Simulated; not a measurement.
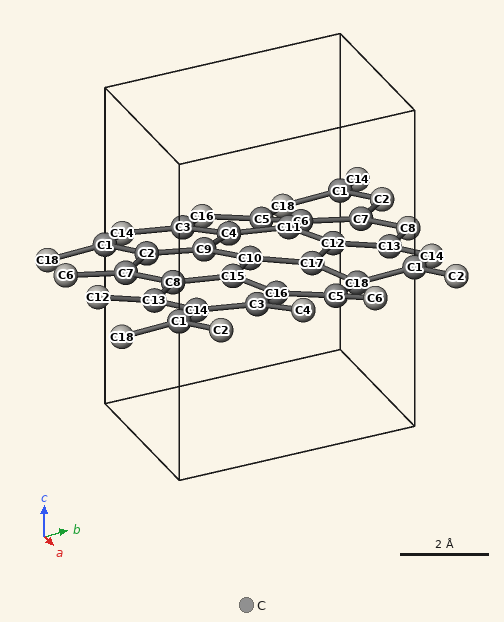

Figure 1. The starting structure (ball-and-stick view of the cell of the calculation, with the vacuum cut short, seen slightly off an axis; neighbours outside the cell are drawn fainter; atoms are numbered from 1 in the order of the input).

# Molecular dynamics of C (part 1 of 2)

The run: molecular dynamics of C (slab, 18 atoms in the cell). Method and program: DFT PBE, scalar-relativistic, plane waves, PAW, PAW set soft_1, no spin polarisation.

It belongs to a series of runs on one base structure; here: dynamics from the last frame of the run before. Figures and captions count atoms from 1; the log counts them from 0 in places.

The program's output:
```
Warning: md: disabling space-group detection — thermal motion breaks the input geometry's symmetry, so no spatial operation reduces the k-mesh or symmetrises the density; time reversal is kept, so that k and −k are solved as one point where they differ and the mesh holds both, and exact exchange and, on two spinor components, a DFT+U term hold to it where the run has them: on two components no moment then forms, and a state that bears one, which a typed moment (crystal.atoms[].spin; refused beside efield: under a hybrid functional) reaches, can lie lower, under hf by electronvolts; crystal.symmetry.detect: false (a key that needs symmetry detection or time reversal refuses this as the deck is read) with time_reversal: false beside it drops time reversal too
Engine: dft, aarch64-unknown-linux-gnu
Pseudopotentials: kind: paw
Pseudopotential: C, paw, valence charge 4, recommended cutoff 420 eV (normal), [file]
Functional definition: PBE
  parameter kappa = 0.804
  parameter beta = 0.06672455060314922
  exchange = pbe_x(kappa = kappa, mu = beta*pi^2/3)
  correlation = pbe_c(beta = beta)
Crystal: 18 atoms, lattice volume = 521.377 Å³
Basis set: ecut = 420 eV, 10225 PW (Γ), exchange–correlation on 100×100×150 points (8 copies of the dense FFT grid, shifted against one another)
Bands: 54, of which v1, the nominal top of the filled ones, is band 36 counted from 1 (35 counted from 0)
Symmetry: 1 space group operations
k-points: 4
Non-local potential: C, projectors of the file, l = 0: 2, l = 1: 2, l = 2: 1
PAW form: soft (Blöchl's): semilocal exchange-correlation on the pseudo side does not see the compensation charge
PAW one-centre angular grid: C, 110 points (default); XC on 64 Gauss nodes
Initial density: superposition of atomic densities (neutral atoms: chi_scale 0, normalization atom)
Initial wavefunctions: pseudopotential atomic-orbital guess
Functional: x = pbe(κ = 0.804, μ = 0.2195149727645171), c = pbe(β = 0.06672455060314922)
SCF iter   1: F=—  HF=-4524.659994 eV  |F-HF|=—  |Δ(HF+E_count)|=         —  Δρ=7.05e-2  dr2=2.38e1  ethr=3.10e-3  ⟨swp⟩=14.0  Hψ=1608  notcnv=0  defer=12
preconditioner: auto → Resta (q_TF=auto, 1.961 Å⁻¹)  ε∞=1.8  [insulator: Δε(μ)=0.748 eV  Ē_g=15.729 eV  σ=0.050 eV  W_gap=1.00  n_scr=60 (ndim 8)  ℏωp=13.8 eV  f_vac=0.615  D(μ)=0.01/eV (n_scr^D=0)  ε∞_Penn≈1.8  vacuum switching on, ρ_ref=1.8e-2 e/Å³]
SCF iter   2: F=—  HF=-4515.857631 eV  |F-HF|=—  |Δ(HF+E_count)|=    8.80e0  Δρ=2.99e-2  dr2=3.96e0  ethr=3.10e-3  ⟨swp⟩=3.2  Hψ=444  notcnv=0  defer=48
SCF iter   3: F=—  HF=-4514.384011 eV  |F-HF|=—  |Δ(HF+E_count)|=    1.47e0  Δρ=6.35e-3  dr2=2.74e-1  ethr=3.10e-3  ⟨swp⟩=3.2  Hψ=415  notcnv=0  defer=48
SCF iter   4: F=—  HF=-4514.324217 eV  |F-HF|=—  |Δ(HF+E_count)|=   5.98e-2  Δρ=2.59e-3  dr2=1.83e-2  ethr=3.81e-4  ⟨swp⟩=5.8  Hψ=431  notcnv=0  defer=45
SCF iter   5: F=—  HF=-4514.328429 eV  |F-HF|=—  |Δ(HF+E_count)|=   4.21e-3  Δρ=6.70e-4  dr2=2.49e-3  ethr=2.54e-5  ⟨swp⟩=2.0  Hψ=304  notcnv=0  defer=45
SCF iter   6: F=—  HF=-4514.328270 eV  |F-HF|=—  |Δ(HF+E_count)|=   1.59e-4  Δρ=1.42e-4  dr2=1.16e-4  ethr=3.45e-6  ⟨swp⟩=2.0  Hψ=286  notcnv=0  defer=45
SCF iter   7: F=—  HF=-4514.328340 eV  |F-HF|=—  |Δ(HF+E_count)|=   6.96e-5  Δρ=6.09e-5  dr2=1.94e-5  ethr=1.62e-7  ⟨swp⟩=2.0  Hψ=315  notcnv=0  defer=45
SCF iter   8: F=—  HF=-4514.328329 eV  |F-HF|=—  |Δ(HF+E_count)|=   1.08e-5  Δρ=2.98e-5  dr2=5.41e-6  ethr=2.69e-8  ⟨swp⟩=2.0  Hψ=296  notcnv=0  defer=45
SCF iter   9: F=—  HF=-4514.328133 eV  |F-HF|=—  |Δ(HF+E_count)|=   1.96e-4  Δρ=6.52e-6  dr2=2.53e-7  ethr=7.51e-9  ⟨swp⟩=2.2  Hψ=307  notcnv=0  defer=45
SCF iter  10: F=—  HF=-4514.328133 eV  |F-HF|=—  |Δ(HF+E_count)|=   8.68e-9  Δρ=2.20e-6  dr2=2.60e-8  ethr=3.51e-10  ⟨swp⟩=2.0  Hψ=299  notcnv=0  defer=45
SCF iter  11: F=-4514.328133 eV  HF=-4514.328133 eV  |F-HF|=8.01e-10  |Δ(HF+E_count)|=  2.82e-11  Δρ=6.08e-7  dr2=8.15e-10  ethr=2.50e-11  ⟨swp⟩=4.0  Hψ=663  notcnv=0
SCF 1 converged in 11 iterations: F = -4514.328133 eV  dr2 = 8.15e-10
  greatest PAW one-centre occupation: 0.680 electrons in one spin orbital (limit 2), on the C atom at site 12 (counted from 0), in its partial waves of l = 0
md step     0: t =     0.00 fs  T =  1700.0 K  F+E_penalty+E_count = -4514.32813335 eV  E_kin = 3.955356 eV  (11 SCF iters)
Initial density: handed on by an earlier stage of this run
Initial wavefunctions: those handed on with the density
iter 1 solved again at ethr=1.14e-4 eV; its pass at ethr=3.10e-3 eV (dr2=8.20e-2 eV) is discarded
SCF iter   1: F=—  HF=-4514.386968 eV  |F-HF|=—  |Δ(HF+E_count)|=         —  Δρ=4.27e-3  dr2=8.87e-2  ethr=1.14e-4  ⟨swp⟩=4.2  Hψ=1145  notcnv=0
preconditioner: auto → Resta (q_TF=auto, 1.961 Å⁻¹)  ε∞=2.0  [insulator: Δε(μ)=0.642 eV  Ē_g=14.024 eV  σ=0.050 eV  W_gap=1.00  n_scr=60 (ndim 8)  ℏωp=13.8 eV  f_vac=0.654  D(μ)=0.04/eV (n_scr^D=0)  ε∞_Penn≈2.0  vacuum switching on, ρ_ref=1.4e-2 e/Å³]
SCF iter   2: F=—  HF=-4514.363296 eV  |F-HF|=—  |Δ(HF+E_count)|=   2.37e-2  Δρ=1.70e-3  dr2=1.16e-2  ethr=1.14e-4  ⟨swp⟩=2.0  Hψ=394  notcnv=0
SCF iter   3: F=—  HF=-4514.361001 eV  |F-HF|=—  |Δ(HF+E_count)|=   2.29e-3  Δρ=7.64e-4  dr2=1.62e-3  ethr=1.61e-5  ⟨swp⟩=2.0  Hψ=316  notcnv=0
SCF iter   4: F=—  HF=-4514.360803 eV  |F-HF|=—  |Δ(HF+E_count)|=   1.98e-4  Δρ=1.55e-4  dr2=8.74e-5  ethr=2.25e-6  ⟨swp⟩=2.0  Hψ=328  notcnv=0
SCF iter   5: F=—  HF=-4514.360807 eV  |F-HF|=—  |Δ(HF+E_count)|=   4.80e-6  Δρ=5.53e-5  dr2=1.33e-5  ethr=1.21e-7  ⟨swp⟩=2.0  Hψ=355  notcnv=0
SCF iter   6: F=—  HF=-4514.360609 eV  |F-HF|=—  |Δ(HF+E_count)|=   1.99e-4  Δρ=1.37e-5  dr2=9.08e-7  ethr=1.85e-8  ⟨swp⟩=2.0  Hψ=322  notcnv=0
SCF iter   7: F=—  HF=-4514.360609 eV  |F-HF|=—  |Δ(HF+E_count)|=   7.58e-8  Δρ=5.73e-6  dr2=1.29e-7  ethr=1.26e-9  ⟨swp⟩=2.0  Hψ=349  notcnv=0
SCF iter   8: F=-4514.360609 eV  HF=-4514.360609 eV  |F-HF|=1.60e-9  |Δ(HF+E_count)|=   3.23e-8  Δρ=1.62e-6  dr2=1.08e-8  ethr=2.50e-11  ⟨swp⟩=3.5  Hψ=867  notcnv=0
SCF 2 converged in 8 iterations: F = -4514.360609 eV  dr2 = 1.08e-8
  greatest PAW one-centre occupation: 0.680 electrons in one spin orbital (limit 2), on the C atom at site 10 (counted from 0), in its partial waves of l = 0
md step     1: t =     1.00 fs  T =  1624.0 K  F+E_penalty+E_count = -4514.36060880 eV  E_kin = 3.778625 eV  (8 SCF iters)
[... from here on the SCF iterations and repeated set-up lines of each step are left out, up to the last step ...]
md step     2: t =     2.00 fs  T =  1699.9 K  F+E_penalty+E_count = -4514.27842528 eV  E_kin = 3.955165 eV  (8 SCF iters)
md step     3: t =     3.00 fs  T =  1709.8 K  F+E_penalty+E_count = -4514.08982575 eV  E_kin = 3.978042 eV  (9 SCF iters)
md step     4: t =     4.00 fs  T =  1558.8 K  F+E_penalty+E_count = -4513.85623328 eV  E_kin = 3.626769 eV  (8 SCF iters)
md step     5: t =     5.00 fs  T =  1462.4 K  F+E_penalty+E_count = -4513.67280211 eV  E_kin = 3.402476 eV  (7 SCF iters)
md step     6: t =     6.00 fs  T =  1469.6 K  F+E_penalty+E_count = -4513.60530300 eV  E_kin = 3.419342 eV  (9 SCF iters)
md step     7: t =     7.00 fs  T =  1558.0 K  F+E_penalty+E_count = -4513.68482299 eV  E_kin = 3.624996 eV  (8 SCF iters)
md step     8: t =     8.00 fs  T =  1523.3 K  F+E_penalty+E_count = -4513.83431452 eV  E_kin = 3.544295 eV  (9 SCF iters)
md step     9: t =     9.00 fs  T =  1545.7 K  F+E_penalty+E_count = -4513.94445490 eV  E_kin = 3.596456 eV  (9 SCF iters)
md step    10: t =    10.00 fs  T =  1603.7 K  F+E_penalty+E_count = -4513.96677217 eV  E_kin = 3.731277 eV  (9 SCF iters)
md step    11: t =    11.00 fs  T =  1555.8 K  F+E_penalty+E_count = -4513.86947771 eV  E_kin = 3.619894 eV  (7 SCF iters)
md step    12: t =    12.00 fs  T =  1522.3 K  F+E_penalty+E_count = -4513.64141034 eV  E_kin = 3.541877 eV  (7 SCF iters)
md step    13: t =    13.00 fs  T =  1448.0 K  F+E_penalty+E_count = -4513.35110901 eV  E_kin = 3.369045 eV  (6 SCF iters)
md step    14: t =    14.00 fs  T =  1322.6 K  F+E_penalty+E_count = -4513.11559361 eV  E_kin = 3.077200 eV  (6 SCF iters)
md step    15: t =    15.00 fs  T =  1266.9 K  F+E_penalty+E_count = -4513.09067175 eV  E_kin = 2.947562 eV  (7 SCF iters)
md step    16: t =    16.00 fs  T =  1260.8 K  F+E_penalty+E_count = -4513.31001995 eV  E_kin = 2.933508 eV  (7 SCF iters)
md step    17: t =    17.00 fs  T =  1411.1 K  F+E_penalty+E_count = -4513.61903145 eV  E_kin = 3.283130 eV  (6 SCF iters)
md step    18: t =    18.00 fs  T =  1529.9 K  F+E_penalty+E_count = -4513.83951884 eV  E_kin = 3.559563 eV  (7 SCF iters)
md step    19: t =    19.00 fs  T =  1420.8 K  F+E_penalty+E_count = -4513.91181527 eV  E_kin = 3.305708 eV  (7 SCF iters)
md step    20: t =    20.00 fs  T =  1451.4 K  F+E_penalty+E_count = -4513.85421713 eV  E_kin = 3.376834 eV  (10 SCF iters)
md step    21: t =    21.00 fs  T =  1477.6 K  F+E_penalty+E_count = -4513.67973876 eV  E_kin = 3.438009 eV  (8 SCF iters)
md step    22: t =    22.00 fs  T =  1517.2 K  F+E_penalty+E_count = -4513.43999010 eV  E_kin = 3.529948 eV  (7 SCF iters)
md step    23: t =    23.00 fs  T =  1475.6 K  F+E_penalty+E_count = -4513.15879310 eV  E_kin = 3.433218 eV  (7 SCF iters)
md step    24: t =    24.00 fs  T =  1465.6 K  F+E_penalty+E_count = -4512.84476262 eV  E_kin = 3.409975 eV  (6 SCF iters)
md step    25: t =    25.00 fs  T =  1460.1 K  F+E_penalty+E_count = -4512.51221449 eV  E_kin = 3.397180 eV  (6 SCF iters)
md step    26: t =    26.00 fs  T =  1425.9 K  F+E_penalty+E_count = -4512.20009808 eV  E_kin = 3.317595 eV  (6 SCF iters)
md step    27: t =    27.00 fs  T =  1315.4 K  F+E_penalty+E_count = -4512.00568925 eV  E_kin = 3.060403 eV  (7 SCF iters)
md step    28: t =    28.00 fs  T =  1304.0 K  F+E_penalty+E_count = -4512.00170245 eV  E_kin = 3.033979 eV  (6 SCF iters)
md step    29: t =    29.00 fs  T =  1607.1 K  F+E_penalty+E_count = -4512.22098706 eV  E_kin = 3.739294 eV  (7 SCF iters)
md step    30: t =    30.00 fs  T =  1622.8 K  F+E_penalty+E_count = -4512.55134268 eV  E_kin = 3.775766 eV  (8 SCF iters)
md step    31: t =    31.00 fs  T =  1748.6 K  F+E_penalty+E_count = -4512.88248029 eV  E_kin = 4.068492 eV  (6 SCF iters)
md step    32: t =    32.00 fs  T =  2052.5 K  F+E_penalty+E_count = -4513.18186317 eV  E_kin = 4.775540 eV  (7 SCF iters)
md step    33: t =    33.00 fs  T =  2016.0 K  F+E_penalty+E_count = -4513.37237625 eV  E_kin = 4.690555 eV  (7 SCF iters)
md step    34: t =    34.00 fs  T =  2111.0 K  F+E_penalty+E_count = -4513.38470695 eV  E_kin = 4.911735 eV  (7 SCF iters)
md step    35: t =    35.00 fs  T =  2180.1 K  F+E_penalty+E_count = -4513.20420365 eV  E_kin = 5.072308 eV  (7 SCF iters)
md step    36: t =    36.00 fs  T =  2035.7 K  F+E_penalty+E_count = -4512.87846327 eV  E_kin = 4.736352 eV  (7 SCF iters)
md step    37: t =    37.00 fs  T =  1831.6 K  F+E_penalty+E_count = -4512.49668020 eV  E_kin = 4.261512 eV  (7 SCF iters)
md step    38: t =    38.00 fs  T =  1656.7 K  F+E_penalty+E_count = -4512.20913966 eV  E_kin = 3.854600 eV  (7 SCF iters)
md step    39: t =    39.00 fs  T =  1541.2 K  F+E_penalty+E_count = -4512.11616622 eV  E_kin = 3.585835 eV  (7 SCF iters)
md step    40: t =    40.00 fs  T =  1574.9 K  F+E_penalty+E_count = -4512.19557954 eV  E_kin = 3.664197 eV  (8 SCF iters)
md step    41: t =    41.00 fs  T =  1780.9 K  F+E_penalty+E_count = -4512.36162962 eV  E_kin = 4.143525 eV  (7 SCF iters)
md step    42: t =    42.00 fs  T =  1827.9 K  F+E_penalty+E_count = -4512.46087503 eV  E_kin = 4.252849 eV  (7 SCF iters)
md step    43: t =    43.00 fs  T =  1735.7 K  F+E_penalty+E_count = -4512.39646223 eV  E_kin = 4.038408 eV  (8 SCF iters)
md step    44: t =    44.00 fs  T =  1586.8 K  F+E_penalty+E_count = -4512.21544358 eV  E_kin = 3.692039 eV  (7 SCF iters)
md step    45: t =    45.00 fs  T =  1542.0 K  F+E_penalty+E_count = -4511.98202469 eV  E_kin = 3.587660 eV  (8 SCF iters)
md step    46: t =    46.00 fs  T =  1322.1 K  F+E_penalty+E_count = -4511.73717211 eV  E_kin = 3.076055 eV  (9 SCF iters)
md step    47: t =    47.00 fs  T =  1382.3 K  F+E_penalty+E_count = -4511.54685052 eV  E_kin = 3.216163 eV  (7 SCF iters)
md step    48: t =    48.00 fs  T =  1238.2 K  F+E_penalty+E_count = -4511.42460126 eV  E_kin = 2.880935 eV  (7 SCF iters)
md step    49: t =    49.00 fs  T =  1094.1 K  F+E_penalty+E_count = -4511.40620465 eV  E_kin = 2.545530 eV  (6 SCF iters)
md step    50: t =    50.00 fs  T =  1172.0 K  F+E_penalty+E_count = -4511.54042793 eV  E_kin = 2.726767 eV  (9 SCF iters)
md step    51: t =    51.00 fs  T =  1264.8 K  F+E_penalty+E_count = -4511.80565768 eV  E_kin = 2.942738 eV  (7 SCF iters)
md step    52: t =    52.00 fs  T =  1504.6 K  F+E_penalty+E_count = -4512.15871883 eV  E_kin = 3.500780 eV  (7 SCF iters)
md step    53: t =    53.00 fs  T =  1656.6 K  F+E_penalty+E_count = -4512.54315777 eV  E_kin = 3.854406 eV  (7 SCF iters)
md step    54: t =    54.00 fs  T =  1893.8 K  F+E_penalty+E_count = -4512.87745879 eV  E_kin = 4.406375 eV  (6 SCF iters)
md step    55: t =    55.00 fs  T =  1871.6 K  F+E_penalty+E_count = -4513.09527036 eV  E_kin = 4.354542 eV  (6 SCF iters)
md step    56: t =    56.00 fs  T =  1854.8 K  F+E_penalty+E_count = -4513.17525534 eV  E_kin = 4.315640 eV  (6 SCF iters)
md step    57: t =    57.00 fs  T =  1830.7 K  F+E_penalty+E_count = -4513.09831233 eV  E_kin = 4.259489 eV  (6 SCF iters)
md step    58: t =    58.00 fs  T =  1620.9 K  F+E_penalty+E_count = -4512.81757816 eV  E_kin = 3.771240 eV  (7 SCF iters)
md step    59: t =    59.00 fs  T =  1661.7 K  F+E_penalty+E_count = -4512.45081540 eV  E_kin = 3.866358 eV  (7 SCF iters)
md step    60: t =    60.00 fs  T =  1290.9 K  F+E_penalty+E_count = -4512.14492691 eV  E_kin = 3.003605 eV  (8 SCF iters)
md step    61: t =    61.00 fs  T =  1105.3 K  F+E_penalty+E_count = -4512.00962347 eV  E_kin = 2.571597 eV  (6 SCF iters)
md step    62: t =    62.00 fs  T =  1206.8 K  F+E_penalty+E_count = -4512.04064588 eV  E_kin = 2.807857 eV  (6 SCF iters)
md step    63: t =    63.00 fs  T =  1370.1 K  F+E_penalty+E_count = -4512.14251136 eV  E_kin = 3.187807 eV  (7 SCF iters)
SCF 280 converged in 6 iterations: F = -4512.961450 eV  dr2 = 1.23e-8
md step   279: t =   279.00 fs  T =  1635.4 K  F+E_penalty+E_count = -4512.96145038 eV  E_kin = 3.805113 eV  (6 SCF iters)
iter 1 solved again at ethr=8.29e-5 eV; its pass at ethr=3.10e-3 eV (dr2=5.97e-2 eV) is discarded
SCF iter   1: F=—  HF=-4512.979253 eV  |F-HF|=—  |Δ(HF+E_count)|=         —  Δρ=4.10e-3  dr2=6.51e-2  ethr=8.29e-5  ⟨swp⟩=8.8  Hψ=1274  notcnv=0  defer=1
preconditioner: auto → LDOS  [insulator: Δε(μ)=0.311 eV  Ē_g=13.914 eV  σ=0.050 eV  W_gap=0.91  n_scr=60 (ndim 8)  ℏωp=13.8 eV  f_vac=0.653  D(μ)=1.00/eV (n_scr^D=2)  ε∞_Penn≈2.0  β→1.0]
SCF iter   2: F=—  HF=-4512.973221 eV  |F-HF|=—  |Δ(HF+E_count)|=   6.03e-3  Δρ=2.67e-3  dr2=5.22e-2  ethr=8.29e-5  ⟨swp⟩=4.2  Hψ=567  notcnv=0  defer=7
preconditioner: auto → Resta (q_TF=auto, 1.961 Å⁻¹)  ε∞=2.0  [insulator: Δε(μ)=0.333 eV  Ē_g=13.912 eV  σ=0.050 eV  W_gap=0.93  n_scr=60 (ndim 8)  ℏωp=13.8 eV  f_vac=0.652  D(μ)=0.90/eV (n_scr^D=0)  ε∞_Penn≈2.0  vacuum switching on, ρ_ref=1.4e-2 e/Å³  β→0.5]
SCF iter   3: F=—  HF=-4512.957327 eV  |F-HF|=—  |Δ(HF+E_count)|=   1.59e-2  Δρ=5.69e-4  dr2=9.90e-4  ethr=7.25e-5  ⟨swp⟩=2.0  Hψ=394  notcnv=0  defer=7
SCF iter   4: F=—  HF=-4512.957323 eV  |F-HF|=—  |Δ(HF+E_count)|=   4.00e-6  Δρ=1.94e-4  dr2=9.63e-5  ethr=1.38e-6  ⟨swp⟩=2.0  Hψ=335  notcnv=0  defer=7
SCF iter   5: F=—  HF=-4512.957291 eV  |F-HF|=—  |Δ(HF+E_count)|=   3.25e-5  Δρ=5.96e-5  dr2=1.76e-5  ethr=1.34e-7  ⟨swp⟩=2.0  Hψ=321  notcnv=0  defer=7
SCF iter   6: F=—  HF=-4512.957087 eV  |F-HF|=—  |Δ(HF+E_count)|=   2.04e-4  Δρ=1.38e-5  dr2=6.24e-7  ethr=2.45e-8  ⟨swp⟩=2.0  Hψ=303  notcnv=0  defer=7
SCF iter   7: F=—  HF=-4512.957087 eV  |F-HF|=—  |Δ(HF+E_count)|=   4.91e-7  Δρ=5.15e-6  dr2=1.32e-7  ethr=8.67e-10  ⟨swp⟩=2.0  Hψ=353  notcnv=0  defer=7
SCF iter   8: F=-4512.957087 eV  HF=-4512.957087 eV  |F-HF|=5.98e-10  |Δ(HF+E_count)|=   7.58e-9  Δρ=1.79e-6  dr2=1.14e-8  ethr=2.50e-11  ⟨swp⟩=3.5  Hψ=835  notcnv=0
SCF 281 converged in 8 iterations: F = -4512.957087 eV  dr2 = 1.14e-8
md step   280: t =   280.00 fs  T =  1629.5 K  F+E_penalty+E_count = -4512.95708723 eV  E_kin = 3.791358 eV  (8 SCF iters)
```

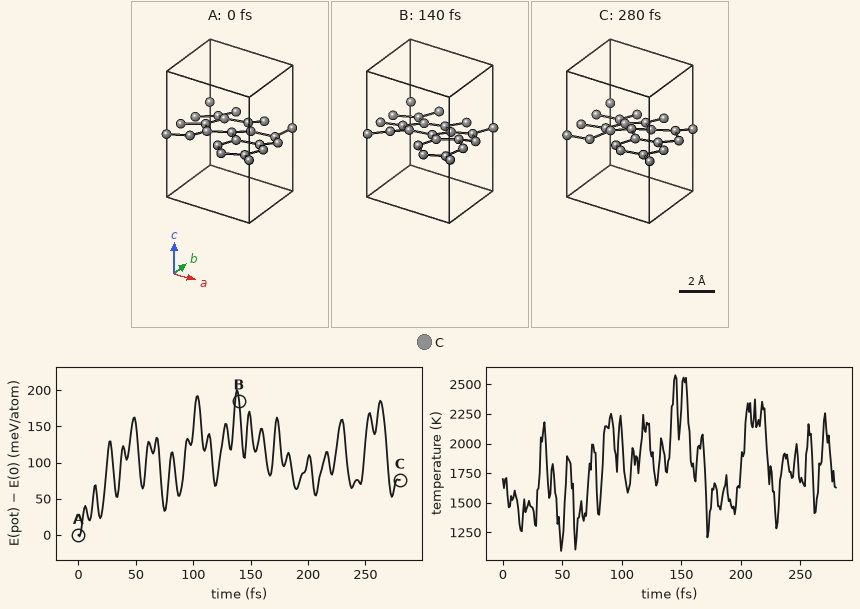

Figure 2. Frames of the molecular dynamics (ball-and-stick, simulation cell, with the vacuum cut short, seen slightly off an axis) above the curves, on which the letters mark them. The trajectory kept here has 281 frames over 280 fs. The temperature starts at 1700 K, ranges from 1094 to 2576 K and averages 1870 K over the second half. The potential energy ends 76.2 meV/atom above its first value. With the common drift removed, the root-mean-square displacement is 0.22 Å, and C18 has moved furthest (0.41 Å).

```
SCF converged after 8 iterations
Free energy (F): -4512.957087 eV
Harris-Foulkes:  -4512.957087 eV  (|F-HF|=5.98e-10)
Internal energy: -4512.946036 eV  (E = F + TS)
E sigma→0 (E₀):  -4512.951562 eV
Entropy (-TS):   -0.011051 eV (-0.614 meV/atom)
Fermi energy:    -0.884976 eV
--- Per-component energies (eV) ---
  E_band       = -711.678771
  E_kinetic    = 1585.601800
  E_local      = -14548.265282  (includes V_loc(G=0)·N_el)
  E_nonlocal   = 422.251846
  E_hartree    = 6503.053052
  E_xc         = -842.416078
  E_vxc        = -1037.074945  (∫ρ·V_xc dr)
  E_paw        = -1801.054716  (= ΣΔE_a)
  E_vpaw       = -140.298889  (= ΣTr[D̂ρ^β])
  E_aug_tail   = 0.000327  (compensation charges beyond the density's cutoff)
  E_ewald      = 4167.883015
  E_smearing   = -0.011051  (= −TS)
  E_closure    = 0.000000  (closes the sum)
  Σ components = -4512.957087   (vs F -4512.957087, Δ=0.00e0)
--- Forces (eV/Å), atoms counted from 1 ---
  atom   1  C     -1.61071639    -1.22265218     0.02122808
  atom   2  C      3.06359317     0.66649222     1.35560836
  atom   3  C     -1.59599055     0.69420116    -1.09215589
  atom   4  C     -2.24259154    -0.24481934     1.36841365
  atom   5  C     -3.60709329     0.69351650     0.94400585
  atom   6  C     -4.67634216     2.12456904     0.25222355
  atom   7  C      1.63965514    -0.95939376     1.15062731
  atom   8  C      0.48556200     0.13622733    -0.20049370
  atom   9  C      0.52482626    -4.18823029    -0.89357939
  atom  10  C     -2.26223183     4.57264052    -3.38203205
  atom  11  C     -0.69690676    -5.27079614    -0.14458544
  atom  12  C      5.57498410    -0.01619812    -0.53898581
  atom  13  C      0.52361402     1.56231098    -0.73260171
  atom  14  C      1.65281738     1.99852665     0.99520370
  atom  15  C     -0.41145279     1.32934970     0.48694351
  atom  16  C      4.02844383     0.88456647    -0.42194609
  atom  17  C      2.33862589    -1.13227444     3.39024461
  atom  18  C     -2.72881739    -1.62805446    -2.55815208
  max |Σ_I F_I| component: 3.36e-5 eV/Å
--- MD trajectory: 280 steps, t = 0.0 → 280.0 fs ---
  final state: T = 1629.5 K   F+E_penalty+E_count = -4512.95708723 eV   E_kin = 3.791358 eV
```

Timing: the PBE dynamics run behind this (18 atoms in its input) needed 21 min of wall time on one thread of Arm Neoverse V2, with a peak memory of 0.57 GiB. The command was `dft run input.yaml --threads 1 --pin off --max-ram 3072MiB --backend cpu --events-out ev --progress --plain --runs-dir out`. The host was shared, and the program was a development build.
